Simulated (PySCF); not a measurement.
The calculation's input:

```
{"job": {"kind": "uv", "xc": "B3LYP", "basis": "def2-SVPD", "dynamic": true, "nstates": 6, "ntriplets": 0}, "charge": 0, "multiplicity": 1}
C      2.003014    -1.511282     0.525628
C      1.081847    -0.829569     0.137124
C     -0.047646     0.006837    -0.297638
C     -1.364019    -0.561292     0.211241
C      0.164831     1.454886     0.117586
F     -0.096599    -0.021775    -1.688188
H      2.822772    -2.118214     0.862727
H     -1.387181    -0.565111     1.309673
H     -1.491598    -1.590907    -0.149214
H     -2.194202     0.053846    -0.164877
H      1.102091     1.834219    -0.311287
H     -0.670537     2.065895    -0.253708
H      0.215483     1.540933     1.211764
```

Launched as:

```sh
OMP_NUM_THREADS=1 python probes_run.py task.json out
```

Geometry: PBE0-D3(BJ)/def2-SVP.

Method: B3LYP/def2-SVPD, SCF density, gas phase in PySCF 2.14.0.

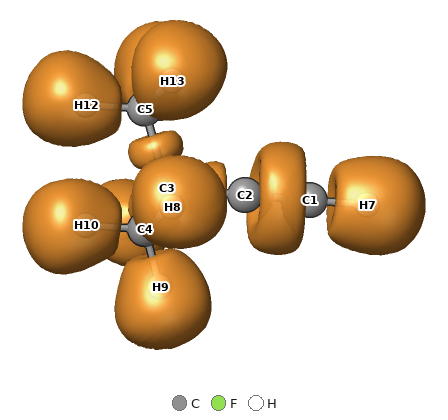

C$_{5}$H$_{7}$F (HC≡CCF(CH3)2). Isosurface of the electron localisation function at 0.75 (orange), seen at a tilt. Core shells and regions of very low density are left out.

Identify the bonds, lone pairs and shells in this picture.

The surface consists of four regions between bonded C–C atoms (shared pairs), seven regions around hydrogen nuclei and one region on F in which the atom's valence shell and bonds are merged.

Values along some short contacts:
C–C (1.21 Å): the ELF peaks at about 0.85 between the atoms: a multiple bond. C–F (1.39 Å): the ELF peaks at about 0.85 between the atoms: a polar covalent bond.

Timing: the TDDFT B3LYP/def2-SVPD run behind this (13 atoms in its input) took 70 s (wall time) on one thread (processor not recorded).
